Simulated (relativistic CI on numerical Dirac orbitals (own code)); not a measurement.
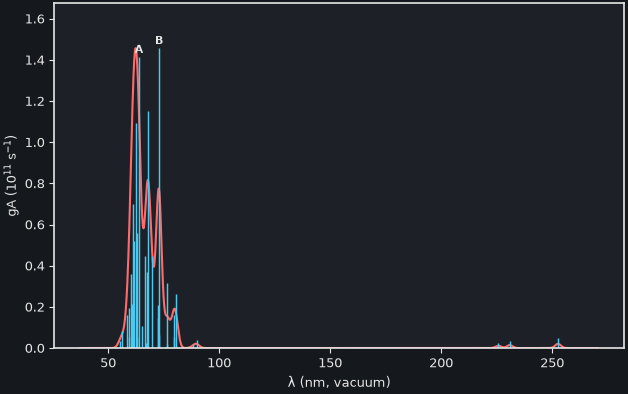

*The stronger electric dipole lines (weighted rates gA) for At³⁺ (astatine, Z = 85). The envelope is a Gaussian of full width 3 nm, scaled to the tallest stick.*

A: 6s² 6p 6d [6p₃/₂ 6d₃/₂] J = 3 → 6s² 6p² [6p₁/₂ 6p₃/₂] J = 2, 63.97 nm, gA = 1.4×10¹¹ s⁻¹; B: 6s² 6p 6d [6p₃/₂ 6d₅/₂] J = 3 → 6s² 6p² [(6p₃/₂)²] J = 2, 72.90 nm, gA = 1.5×10¹¹ s⁻¹. The strongest, B, lies in the extreme ultraviolet region.

## Run report: At³⁺, relativistic CI calculation

At³⁺. Computed at this level: Dirac-Coulomb-Breit CI, KLI orbitals optimised for each configuration, model QED (radiative potential, 1s self-energy scaled to tabulated hydrogen-like ionisation energies), valence Slater integrals scaled by 0.9, P86 correlation energy added to each configuration (relativistic CI on numerical Dirac orbitals, in-house).

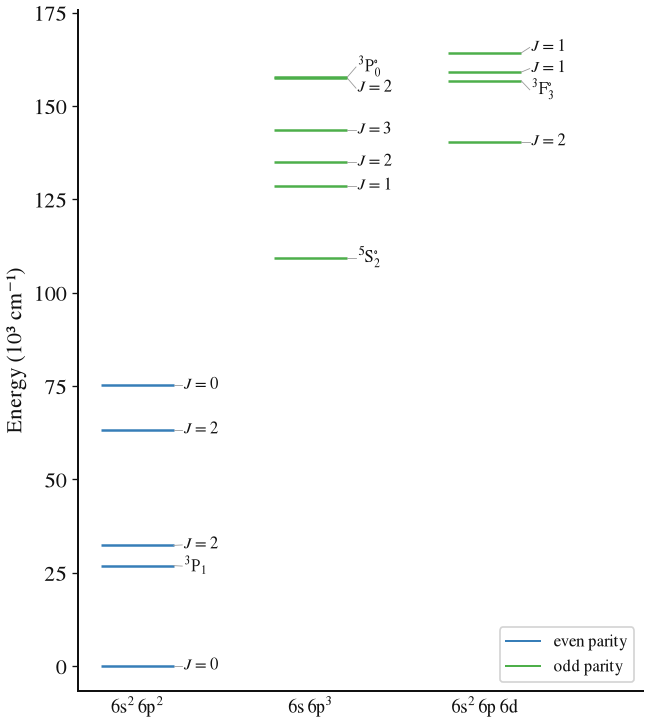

*Level diagram of At IV (At³⁺).*

The lowest level is 6s² 6p² [(6p₁/₂)²] J = 0. The first excited level, 6s² 6p² ³P₁, lies at 26,900 cm⁻¹. The lowest level of opposite parity, 6s 6p³ ⁵S°₂, is at 109,000 cm⁻¹. The levels are in intermediate coupling, nearer jj (mean leading weight 59 % in LS and 73 % in jj).

| Configuration | Level | E (cm⁻¹) | LS purity (%) |
| --- | --- | --- | --- |
| 6s² 6p² | [(6p₁/₂)²] J = 0 | 0 | 78 |
| 6s² 6p² | ³P₁ | 26,900 | 100 |
| 6s² 6p² | [6p₁/₂ 6p₃/₂] J = 2 | 32,320 | 53 |
| 6s² 6p² | [(6p₃/₂)²] J = 2 | 63,240 | 53 |
| 6s² 6p² | [(6p₃/₂)²] J = 0 | 75,160 | 76 |
| 6s 6p³ | ⁵S°₂ | 109,400 | 69 |
| 6s 6p³ | [6s 6p₃/₂] J = 1 | 128,600 | 51 |
| 6s 6p³ | [6s 6p₁/₂ (6p₃/₂)²] J = 2 | 134,900 | 40 |
| 6s² 6p 6d | [6p₁/₂ 6d₃/₂] J = 2 | 140,400 | 63 |
| 6s 6p³ | J = 3 (odd, mixed) | 143,500 | 51 |
| 6s² 6p 6d | ³F°₃ | 156,800 | 57 |
| 6s 6p³ | J = 2 (odd, mixed) | 157,500 | 30 |
| 6s 6p³ | ³P°₀ | 157,700 | 85 |
| 6s² 6p 6d | J = 1 (odd, mixed) | 159,100 | 40 |
| 6s² 6p 6d | J = 1 (odd, mixed) | 164,200 | 34 |

Input and output of the run follow.

## The input
```
atom At  Z=85  charge=3  electrons=82
nucleus A=210  rms_radius_fm=5.5391
hamiltonian dirac-coulomb  breit=on  qed=on  c_scale=1
orbitals kli  potential=per-configuration
slater_scale 0.9
correlation p86
mixing on
configurations
  [Xe] 4f14 5d10 6s2 6p2
  [Xe] 4f14 5d10 5f2 6s2
  [Xe] 4f14 5d10 5f 6s2 6p
  [Xe] 4f14 5d10 6s 6p3
  [Xe] 4f14 5d10 6s2 6p 6d
  [Xe] 4f14 5d10 5f2 6s 6p
  [Xe] 4f14 5d10 6p4
end
```

Launched within a batch (the task file carries these settings):
```bash
python <driver script> task.json out
```

The program writes its results to a structured record and prints no log; tables and figures of this report are taken from that record.

## Summary

| quantity | value |
| --- | --- |
| outcome | converged |
| lowest level | 6s² 6p² [(6p₁/₂)²] J = 0 |
| first excited level | 6s² 6p² ³P₁, 26,896 cm⁻¹ |
| levels computed | 195 |
| SCF iterations | 64 |
| hardware | 1 CPU thread, shared host |
| wall time | 1 s |

## Notes

Caveats: near-neutral ion: configurations can be misplaced by up to about 10000 cm⁻¹, over 20000 where the f count changes; rates and lifetimes follow the computed energies and can be off by orders of magnitude; term splittings are 10 to 25 % too wide when unscaled; the fine structure of a weakly bound d or f electron outside closed shells is too small or inverted; only lines among the lowest 40 of 195 levels are drawn, so those from 6p⁴ are incomplete.
